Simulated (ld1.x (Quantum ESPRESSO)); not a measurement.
# Zinc: generating and testing a TM potential

Aim: build the potential from the settings below, then test how well it stands in for the atom: other configurations, scattering, ghost states and the plane-wave cutoff that it needs.

Method: ld1.x (Quantum ESPRESSO) 7.5, PBE, scalar-relativistic.

### 1 Starting point

The settings as typed:

| Property | Result |
| --- | --- |
| element | zinc (Zn, Z = 30) |
| type | norm-conserving Troullier–Martins (Kleinman–Bylander form) |
| frozen core | [Ar] |
| valence charge | 12 |
| reference configuration | 3d10 4s1 4p1 |
| partial waves | 4s (bound): rc 1.90 bohr; 4p (bound): rc 1.80 bohr; 3d (bound): rc 0.85 bohr; 4f channel at 0.4 Ry: rc 1.85 bohr |
| local potential | all-electron potential smoothed inside 0.65 bohr (lloc = -1) |
| core correction | not asked for |

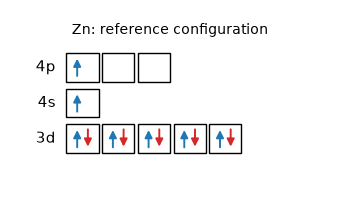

The outer shells as boxes. The arrows follow Hund's rule for the drawing; the calculation itself is spin-unpolarised.

The nodes and maxima of the atom's own shells, from an earlier all-electron run, set the scale for the radii.

All-electron outer shells of the reference configuration (PBE, scalar-relativistic, ld1.x):

```tsv
shell	level (eV)	outermost node (bohr)	outermost maximum (bohr)
3s	-131.48	0.28	0.59
3p	-85.65	0.25	0.59
3d	-12.34	–	0.57
4s	-7.40	0.85	2.04
4p	-2.10	0.92	2.89
```

### 2 The generation run

Zn.in reads:

```
 &input
   title='Zn', zed=30., rel=1, dft='PBE', iswitch=3,
   config='[Ar] 3d10 4s1 4p1 4f-2',
   nld=4, rlderiv=2.05, eminld=-3.0, emaxld=5.0, deld=0.02
 /
 &inputp
   pseudotype=2, tm=.true., lloc=-1, rcloc=0.65,
   nlcc=.false.,
   file_pseudopw='Zn.UPF', file_wfcaegen='ae.wfc', file_wfcncgen='nc.wfc', file_beta='beta', file_chi='chi'
 /
4
4S  1  0   1.00   0.00  1.90  1.90  0.0
4P  2  1   1.00   0.00  1.80  1.80  0.0
3D  3  2  10.00   0.00  0.85  0.85  0.0
4F  4  3  -2.00   0.40  1.85  1.85  0.0
 &test
   configts(1)='3d10 4s1 4p1'
 /
```

Launch:

```bash
$ ld1.x < Zn.in > Zn.out
```

Output in Zn.out (without the banner and most projector matrices):

```text
     Program LD1 v.7.5
     --------------------------- All-electron run ----------------------------

     Zn
     scalar relativistic calculation

     atomic number is 30.00
     dft =PBE   lsd =0 sic =0 latt =0  beta=0.20 tr2=1.0E-14
     Exchange-correlation= PBE
                           (   1   4   3   4   0   0   0)
     mesh =1201 r(mesh) =  99.36527 a.u. xmin = -7.00 dx = 0.01250
     1 Ry =  13.60569312 eV, c = 137.03599908

     n l     nl                  e(Ry)          e(Ha)          e(eV)
     1 0     1S 1( 2.00)      -700.2944      -350.1472     -9527.9901
     2 0     2S 1( 2.00)       -85.2926       -42.6463     -1160.4646
     2 1     2P 1( 6.00)       -73.9520       -36.9760     -1006.1685
     3 0     3S 1( 2.00)        -9.6634        -4.8317      -131.4777
     3 1     3P 1( 6.00)        -6.2955        -3.1477       -85.6544
     3 2     3D 1(10.00)        -0.9073        -0.4536       -12.3440
     4 0     4S 1( 1.00)        -0.5440        -0.2720        -7.4013
     4 1     4P 1( 1.00)        -0.1544        -0.0772        -2.1007

     final scf error:  4.3E-15 reached in  40 iterations

     Etot =   -3591.667036 Ry,   -1795.833518 Ha,  -48867.119490 eV

     Ekin =    3648.853010 Ry,    1824.426505 Ha,   49645.174311 eV
     Encl =   -8650.366116 Ry,   -4325.183058 Ha, -117694.226779 eV
     Eh   =    1552.736705 Ry,     776.368352 Ha,   21126.059107 eV
     Exc  =    -142.890635 Ry,     -71.445317 Ha,   -1944.126128 eV

     normalization and overlap integrals

     s(1S/1S) =  1.000000  <r> =   0.0503  <r2> =    0.0034  r(max) =   0.0329
     s(2S/2S) =  1.000000  <r> =   0.2262  <r2> =    0.0604  r(max) =   0.1894
     s(2P/2P) =  1.000000  <r> =   0.1983  <r2> =    0.0482  r(max) =   0.1513
     s(3S/3S) =  1.000000  <r> =   0.6812  <r2> =    0.5363  r(max) =   0.5908
     s(3P/3P) =  1.000000  <r> =   0.7134  <r2> =    0.6017  r(max) =   0.5908
     s(3D/3D) =  1.000000  <r> =   0.9032  <r2> =    1.1017  r(max) =   0.5691
     s(4S/4S) =  1.000000  <r> =   2.5632  <r2> =    7.6867  r(max) =   2.0366
     s(4P/4P) =  1.000000  <r> =   3.9054  <r2> =   18.5377  r(max) =   2.8901

     ------------------------ End of All-electron run ------------------------

     --------------------- Generating NC pseudopotential ---------------------

      Generating local potential from pseudized AE potential:
      Matching radius rcloc =   0.6500

      Local pseudo, rcloc= 0.653 Estimated cut-off energy=    57.74 Ry

      Wfc   4S  rcut= 1.913  Using Troullier-Martins method

      Wfc   4P  rcut= 1.820  Using Troullier-Martins method

      Wfc   3D  rcut= 0.860  Using Troullier-Martins method

      Wfc   4F  rcut= 1.866  Using Troullier-Martins method

     ------------------- End of pseudopotential generation -------------------

     [... the all-electron block is printed once more ...]


     Computing logarithmic derivative in   2.04945
     Computing logarithmic derivative in   2.04945
     Computing the partial wave expansion
     R is outside the sphere for l=    0 j= 0.00
     R is outside the sphere for l=    1 j= 0.00
     R is outside the sphere for l=    2 j= 0.00
     R is outside the sphere for l=    3 j= 0.00

     ---------------------- Testing the pseudopotential ----------------------

     Zn
     scalar relativistic calculation

     atomic number is 30.00   valence charge is 12.00
     dft =PBE   lsd =0 sic =0 latt =0  beta=0.20 tr2=1.0E-14
     mesh =1201 r(mesh) =  99.36527 xmin = -7.00 dx = 0.01250

     n l     nl             e AE (Ry)        e PS (Ry)    De AE-PS (Ry)
     3 2     3D   1(10.00)       -0.90727       -0.90726       -0.00001
     1 0     4S   1( 1.00)       -0.54398       -0.54399        0.00000
     2 1     4P   1( 1.00)       -0.15440       -0.15439       -0.00000

     eps = 8.8E-15  iter = 17

     Etot =   -3591.667036 Ry,   -1795.833518 Ha,  -48867.119490 eV
     Etotps =  -124.389147 Ry,     -62.194573 Ha,   -1692.400561 eV

     Ekin =     201.530513 Ry,     100.765256 Ha,    2741.962308 eV
     Encl =    -401.644404 Ry,    -200.822202 Ha,   -5464.650510 eV
     Ehrt =     120.034365 Ry,      60.017183 Ha,    1633.150735 eV
     Ecxc =     -18.193196 Ry,      -9.096598 Ha,    -247.531038 eV
     Epseu=     -26.116424 Ry,     -13.058212 Ha,    -355.332056 eV

     ---------------------- End of pseudopotential test ----------------------
```

It took 3.1 s on 1 thread, shared host. (Generation and the later configuration tests together.)

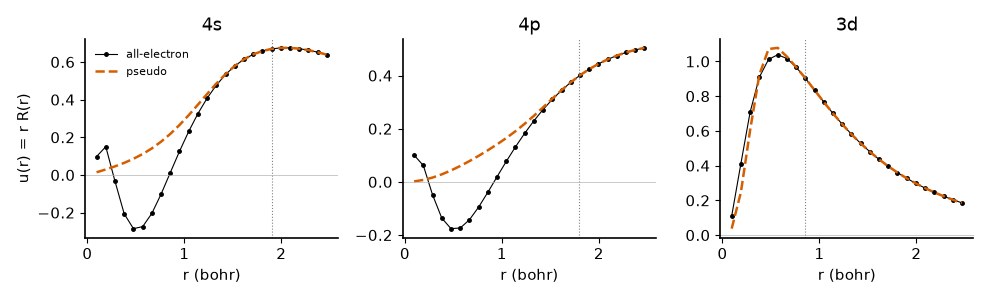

Bound waves of the atom and their pseudo partners (4s, 4p, 3d), with the matching radii dotted. The curves join 26 sampled radii, too few to resolve the innermost nodes.

### 3 Configuration tests

Zn.test.in reads:

```
 &input
   title='Zn', zed=30., rel=1, dft='PBE', iswitch=2,
   config='[Ar] 3d10 4s1 4p1 4f-2'
 /
 &test
   file_pseudo='Zn.UPF', nconf=8,
   configts(1)='3d10 4s1 4p1',
   configts(2)='3d10 4s2 4p0',
   configts(3)='3d10 4s1 4p0',
   configts(4)='3d10 4s0 4p0',
   configts(5)='3d9 4s0 4p0',
   configts(6)='3d10 4s0 4p1',
   configts(7)='3d10 4s1.5 4p0',
   configts(8)='3d9 4s2 4p1'
 /
```

Launch:

```bash
$ ld1.x < Zn.test.in > Zn.test.out
```

Zn.test.out, the pseudopotential blocks, each with the warnings that came before it:

```text
     ---------------------- Testing the pseudopotential ----------------------

     Zn
     scalar relativistic calculation

     atomic number is 30.00   valence charge is 12.00
     dft =PBE   lsd =0 sic =0 latt =0  beta=0.20 tr2=1.0E-14
     mesh =1201 r(mesh) =  99.36527 xmin = -7.00 dx = 0.01250

     n l     nl             e AE (Ry)        e PS (Ry)    De AE-PS (Ry)
     3 2     3D   1(10.00)       -0.90727       -0.90726       -0.00001
     1 0     4S   1( 1.00)       -0.54398       -0.54399        0.00000
     2 1     4P   1( 1.00)       -0.15440       -0.15439       -0.00000

     eps = 8.7E-15  iter = 16

     Etot =   -3591.667036 Ry,   -1795.833518 Ha,  -48867.119495 eV
     Etotps =  -124.389147 Ry,     -62.194573 Ha,   -1692.400558 eV

     Ekin =     201.530513 Ry,     100.765256 Ha,    2741.962311 eV
     Encl =    -401.644404 Ry,    -200.822202 Ha,   -5464.650509 eV
     Ehrt =     120.034365 Ry,      60.017182 Ha,    1633.150734 eV
     Ecxc =     -18.193196 Ry,      -9.096598 Ha,    -247.531038 eV
     Epseu=     -26.116424 Ry,     -13.058212 Ha,    -355.332056 eV

     ---------------------- End of pseudopotential test ----------------------

     ---------------------- Testing the pseudopotential ----------------------

     Zn
     [...]
     n l     nl             e AE (Ry)        e PS (Ry)    De AE-PS (Ry)
     3 2     3D   1(10.00)       -0.74529       -0.74780        0.00252
     1 0     4S   1( 2.00)       -0.43941       -0.43961        0.00020
     2 1     4P   1( 0.00)       -0.08200       -0.08197       -0.00003

     eps = 6.3E-15  iter = 28

     Etot =   -3592.040867 Ry,   -1796.020433 Ha,  -48872.205716 eV
     Etotps =  -124.763155 Ry,     -62.381578 Ha,   -1697.489204 eV
     dEtot_ae =      -0.373830 Ry
     dEtot_ps =      -0.374009 Ry,   Delta E=       0.000178 Ry

     [...]
     ---------------------- End of pseudopotential test ----------------------

     ---------------------- Testing the pseudopotential ----------------------

     Zn
     [...]
     n l     nl             e AE (Ry)        e PS (Ry)    De AE-PS (Ry)
     3 2     3D   1(10.00)       -1.45234       -1.44965       -0.00269
     1 0     4S   1( 1.00)       -1.02881       -1.02840       -0.00041
     2 1     4P   1( 0.00)       -0.57164       -0.57132       -0.00033

     eps = 4.3E-15  iter = 30

     Etot =   -3591.314101 Ry,   -1795.657050 Ha,  -48862.317563 eV
     Etotps =  -124.036283 Ry,     -62.018141 Ha,   -1687.599597 eV
     dEtot_ae =       0.352935 Ry
     dEtot_ps =       0.352864 Ry,   Delta E=       0.000071 Ry

     [...]
     ---------------------- End of pseudopotential test ----------------------

     ---------------------- Testing the pseudopotential ----------------------

     Zn
     [...]
     n l     nl             e AE (Ry)        e PS (Ry)    De AE-PS (Ry)
     3 2     3D   1(10.00)       -2.26787       -2.25605       -0.01182  !
     1 0     4S   1( 0.00)       -1.69262       -1.68864       -0.00398
     2 1     4P   1( 0.00)       -1.15083       -1.14820       -0.00262

     eps = 8.0E-15  iter =  8

     Etot =   -3589.958585 Ry,   -1794.979293 Ha,  -48843.874834 eV
     Etotps =  -122.682519 Ry,     -61.341260 Ha,   -1669.180708 eV
     dEtot_ae =       1.708451 Ry
     dEtot_ps =       1.706627 Ry,   Delta E=       0.001824 Ry

     [...]
     ---------------------- End of pseudopotential test ----------------------

     Warning: n=1, l=0 expected 0 nodes, found 1
     Warning: n=2, l=1 expected 0 nodes, found 1
     ---------------------- Testing the pseudopotential ----------------------

     Zn
     [...]
     n l     nl             e AE (Ry)        e PS (Ry)    De AE-PS (Ry)
     3 2     3D   1( 9.00)       -3.72772       -3.73096        0.00325
     1 0     4S   1( 0.00)       -2.61361       -2.61361        0.00000
     2 1     4P   1( 0.00)       -1.95828       -1.95828        0.00000

     eps = 4.8E-17  iter =  9

     Etot =   -3586.979404 Ry,   -1793.489702 Ha,  -48803.341013 eV
     Etotps =  -119.709349 Ry,     -59.854674 Ha,   -1628.728664 eV
     dEtot_ae =       4.687632 Ry
     dEtot_ps =       4.679798 Ry,   Delta E=       0.007834 Ry

     [...]
     ---------------------- End of pseudopotential test ----------------------

     ---------------------- Testing the pseudopotential ----------------------

     Zn
     [...]
     n l     nl             e AE (Ry)        e PS (Ry)    De AE-PS (Ry)
     3 2     3D   1(10.00)       -1.58374       -1.57859       -0.00514  !
     1 0     4S   1( 0.00)       -1.11084       -1.10958       -0.00126
     2 1     4P   1( 1.00)       -0.63824       -0.63763       -0.00060

     eps = 9.2E-15  iter = 11

     Etot =   -3590.849298 Ry,   -1795.424649 Ha,  -48855.993599 eV
     Etotps =  -123.571796 Ry,     -61.785898 Ha,   -1681.279937 eV
     dEtot_ae =       0.817738 Ry
     dEtot_ps =       0.817351 Ry,   Delta E=       0.000388 Ry

     [...]
     ---------------------- End of pseudopotential test ----------------------

     ---------------------- Testing the pseudopotential ----------------------

     Zn
     [...]
     n l     nl             e AE (Ry)        e PS (Ry)    De AE-PS (Ry)
     3 2     3D   1(10.00)       -1.08333       -1.08368        0.00034
     1 0     4S   1( 1.50)       -0.72323       -0.72333        0.00009
     2 1     4P   1( 0.00)       -0.31180       -0.31173       -0.00007

     eps = 9.9E-15  iter = 18

     Etot =   -3591.751244 Ry,   -1795.875622 Ha,  -48868.265197 eV
     Etotps =  -124.473417 Ry,     -62.236709 Ha,   -1693.547119 eV
     dEtot_ae =      -0.084208 Ry
     dEtot_ps =      -0.084271 Ry,   Delta E=       0.000063 Ry

     [...]
     ---------------------- End of pseudopotential test ----------------------

     ---------------------- Testing the pseudopotential ----------------------

     Zn
     [...]
     n l     nl             e AE (Ry)        e PS (Ry)    De AE-PS (Ry)
     3 2     3D   1( 9.00)       -1.33743       -1.36245        0.02503  !
     1 0     4S   1( 2.00)       -0.63629       -0.63338       -0.00291
     2 1     4P   1( 1.00)       -0.19071       -0.18913       -0.00158

     eps = 8.2E-15  iter = 30

     Etot =   -3591.140966 Ry,   -1795.570483 Ha,  -48859.961944 eV
     Etotps =  -123.850486 Ry,     -61.925243 Ha,   -1685.071706 eV
     dEtot_ae =       0.526070 Ry
     dEtot_ps =       0.538661 Ry,   Delta E=      -0.012590 Ry

     [...]
     ---------------------- End of pseudopotential test ----------------------
```

Energies count from the reference configuration 3d10 4s1 4p1; the error is all-electron less pseudo. A star marks tests that logged a warning.

```tsv
valence configuration	charge	ΔE all-electron (eV)	error AE − PS (meV)
3d10 4s2 4p0	0	-5.086	+2.4
3d10 4s1 4p0	+1	4.802	+1.0
3d10 4s0 4p0	+2	23.245	+25
3d9 4s0 4p0 *	+3	63.778	+107
3d10 4s0 4p1	+1	11.126	+5.3
3d10 4s1.5 4p0	+0.5	-1.146	+0.9
3d9 4s2 4p1	0	7.158	-171
```

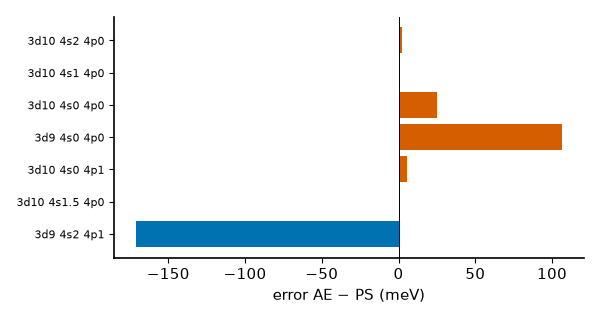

Error of the potential in each test configuration.

### 4 Logarithmic derivatives

Taken from the files of the generation run. The phase is arctan(r·u′/u) with u = r·R, unwrapped, with energies in Ry. A pole is an energy at which the radial function vanishes at the test radius. The pseudo phase is shifted by a multiple of π to meet the all-electron one at the reference energy. Levels narrower than the energy grid can be missing from the poles. The last column is the largest difference on the grid between −1 and +1 Ry.

| channel | radius (bohr) | reference (Ry) | poles AE | poles PS | window around the reference with phases within 0.05 rad (Ry) | largest difference near zero (rad) |
| --- | --- | --- | --- | --- | --- | --- |
| s | 2.05 | -0.54 | 2.96 | 2.28 | below 2.1 | 0.019 |
| p | 2.05 | -0.15 | 4.40 | 3.81 | below 4.3 | 0.021 |
| d | 2.05 | -0.91 | -0.70 | -0.70 | the whole range | 0.001 |
| f | 2.05 | 0.40 | none | 4.73 | below 4.6 | 0.000 |

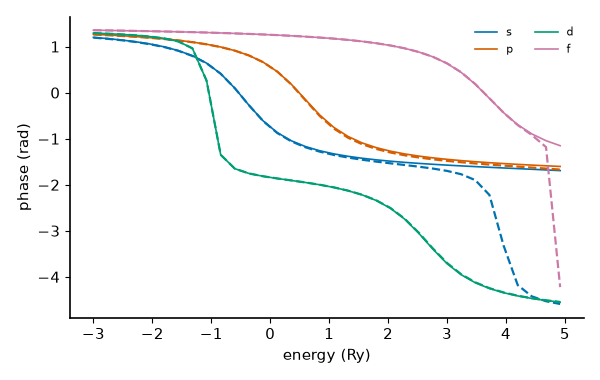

Phases by channel: all-electron solid, pseudo dashed.

### 5 Cutoff and ghost test in a Bessel basis

A separate test, outside the generator: the pseudo-atom's Hamiltonian at the reference potential is diagonalised in spherical Bessel functions j_l(qr) that vanish at 20 bohr, with q² up to the cutoff.

All-electron valence levels (Ry): 4s -0.5440, 4p -0.1544, 3d -0.9073. The lowest levels of each channel (Ry) by cutoff; the last column sums, over occupied levels, occupation times the distance from the level at 400 Ry. A positive value at high cutoff is not a bound level.

| cutoff (Ry) | s #1 | s #2 | p #1 | p #2 | d #1 | f #1 | Σ f·Δε (mRy) |
| --- | --- | --- | --- | --- | --- | --- | --- |
| 8 | -0.6542 | -0.4797 | -0.1529 | 0.0211 | 0.0370 | 0.0941 | 9506.5 |
| 18 | -10.5714 | -0.5403 | -0.1543 | 0.0210 | 0.0364 | 0.0941 | 9438.8 |
| 35 | -21.2732 | -0.5438 | -1.3254 | -0.1543 | 0.0356 | 0.0941 | 9427.5 |
| 55 | -27.0882 | -0.5440 | -4.1637 | -0.1544 | 0.0337 | 0.0941 | 9408.1 |
| 90 | -30.5275 | -0.5440 | -6.7483 | -0.1544 | -0.0435 | 0.0941 | 8635.4 |
| 140 | -31.6898 | -0.5440 | -7.8655 | -0.1544 | -0.5680 | 0.0941 | 3391.2 |
| 230 | -31.9081 | -0.5440 | -8.1234 | -0.1544 | -0.8953 | 0.0941 | 117.5 |
| 300 | -31.9170 | -0.5440 | -8.1336 | -0.1544 | -0.9069 | 0.0941 | 1.5 |
| 400 | -31.9179 | -0.5440 | -8.1348 | -0.1544 | -0.9071 | 0.0941 | 0.0 |

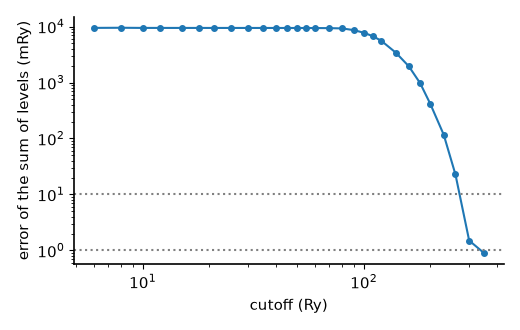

Occupation-weighted error of the valence levels against the cutoff; the dotted lines mark 10 and 1 mRy.

The sum stays within 10 mRy from 300 Ry and within 1 mRy only somewhere over 300 Ry. The sum leaves out empty levels, which can need more. Ghost test: ghost states, bound below the all-electron valence or empty levels of the same l: s at -434.3 eV, p at -110.7 eV.

### 6 What came out

```
                                                quantity                             value
               cutoffs for 10 and 1 mRy, occupied levels            300 Ry and over 300 Ry
                                            bound ghosts  s at -434.26 eV, p at -110.68 eV
                            largest test error (AE − PS)         -171 meV, for 3d9 4s2 4p1
largest phase difference near zero energy, channels read                         0.021 rad
```

What this shows: A bound ghost (s, p) makes it unfit for use: electrons can fall into a state that the atom doesn't have. The worst unpolarised test, 3d9 4s2 4p1, is off by 171 meV on 7.2 eV; by total energies transferability rates as poor. The potential is very hard: the looser tolerance needs 300 Ry. The tighter tolerance needs over 300 Ry, and converged work needs a cutoff nearer that. The slowest occupied level is 3d: taken alone it needs 300 Ry to come within 1 mRy, against 30 Ry for 4s. Near zero energy the phases of the channels with partial waves agree within 0.021 rad. All of this concerns the isolated atom, not yet a solid.
